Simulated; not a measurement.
# 1T-MgCl₂ 3 layers: electron bands

1T-MgCl₂ 3 layers; a = 3.624 Å in the plane. The bands below were computed with PBE (a plane-wave cutoff of 420 eV and 18 × 18 × 1 k-points). Zero is the top of the valence band.

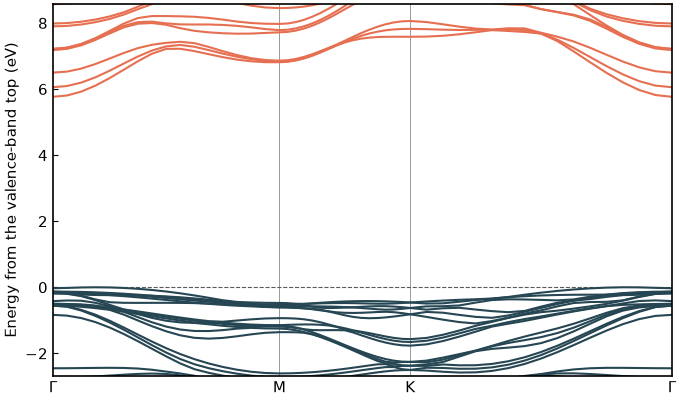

On the lines shown, the highest filled state is between Γ and K (about 19 % of the way from Γ), the lowest empty one at Γ. That makes an indirect gap of 5.77 eV. Vertical transitions start at 5.80 eV, at Γ. Gaps from PBE tend to fall short of measured ones, often by a third or more.

| point | highest filled (eV) | lowest empty (eV) | difference (eV) |
| --- | --- | --- | --- |
| Γ | −0.03 | 5.77 | 5.80 |
| M | −0.47 | 6.81 | 7.29 |
| K | −0.46 | 7.58 | 8.04 |

Measured cost: 57 s on 4 threads of Intel Xeon at 2.50GHz (Skylake/Cascade Lake), shared host (SCF, bands and DOS, PBE-D3(BJ), MgCl2, 9 atoms, k-mesh 18×18×1, cutoff 420 eV).
